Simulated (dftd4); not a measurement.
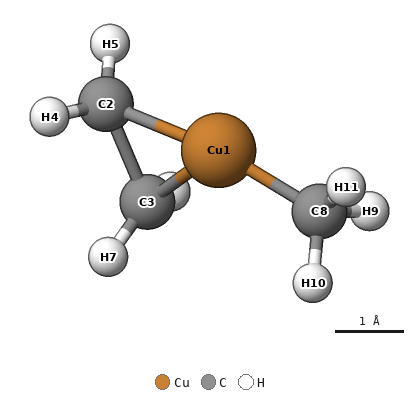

Fig. 1: The structure as given in the input (ball-and-stick view, seen at a tilt; atoms are numbered from 1 in the order of the input). Sticks mark near contacts.

C3H7Cu: dispersion calculation

System: C3H7Cu (Cu(C2H4)Me), SMILES [CH3][Cu]1<-[CH2]=[CH2]->1.
Method: D4 (pbesol) (dftd4 4.2.0).

The atoms were displaced at random from an optimised geometry.

Input (geo.gen):
```
11 C
Cu C H
   1  1      0.336872      0.568690     -0.389849
   2  2      0.275615      0.756478      1.691873
   3  2     -0.305811     -0.670971      1.069144
   4  3      1.288426      0.596954      2.030330
   5  3     -0.358855      1.499594      2.149667
   6  3     -1.275141     -0.677925      1.265226
   7  3      0.439225     -1.456298      1.160100
   8  2     -0.037576     -0.004963     -2.052006
   9  3     -1.114194     -0.072960     -2.277459
  10  3      0.388662     -0.981684     -2.370993
  11  3      0.476430      0.606752     -2.741625
```

Command:
```bash
dftd4 geo.gen --func pbesol --qmodel eeqbc --grad --json
```

The program's output:
```
dftd4 version 4.2.0

Rational (Becke-Johnson) damping: pbesol-D4-ATM
---------------------
  s6         1.0000
  s8         1.7189
  s9         1.0000
  a1         0.4790
  a2         5.9677
 alp        16.0000
--------------------

Dispersion energy:      -2.1875520538572E-03 Eh

Gradient norm:           2.7843720862696E-04 Eh/a0
--------------------------------------------------
     #    Z           dE/dx      dE/dy      dE/dz
--------------------------------------------------
     1   29 Cu    7.095E-06  1.676E-05  7.304E-05
     2    6 C     3.145E-05  3.453E-05  5.358E-05
     3    6 C     3.896E-05 -8.164E-05  4.945E-05
     4    1 H    -5.640E-05  1.422E-05 -4.922E-06
     5    1 H     3.405E-05 -3.214E-05 -9.252E-06
     6    1 H     2.895E-05 -2.829E-06  5.612E-06
     7    1 H    -7.171E-05  6.791E-05  6.853E-06
     8    6 C    -4.430E-05 -7.917E-05 -1.476E-04
     9    1 H     6.672E-05  4.560E-06 -1.122E-05
    10    1 H    -2.837E-05  6.455E-05 -4.245E-06
    11    1 H    -6.445E-06 -6.763E-06 -1.130E-05
--------------------------------------------------

Virial:
--------------------------------------------------
      component           x          y          z
--------------------------------------------------
          x      -4.553E-04  2.328E-04  5.308E-05
          y       2.328E-04 -2.148E-04  3.241E-05
          z       5.308E-05  3.241E-05  8.876E-04
--------------------------------------------------

[Info] Dispersion energy written to .EDISP
[Info] Dispersion results written to 'dftd4.txt'
[Info] JSON dump of results written to 'dftd4.json'
```

Key numbers:

| quantity | value |
| --- | --- |
| outcome | converged |
| dispersion energy | −0.002188 hartree |
| largest force | 0.009 eV/Å |
| hardware | 1 thread of Intel Xeon @ 2.90GHz (Ice Lake), 64 GiB of memory available, shared host |
| peak memory | 0.07 GiB |

Remarks:

Settings chosen away from the usual ones: grad; pair; prop; qmodel.

Time and hardware: the dftd4 run behind this (11 atoms in its input) needed 0.02 s on one thread of Intel Xeon Platinum 8375C (Ice Lake). The machine was shared, so the time is rough.
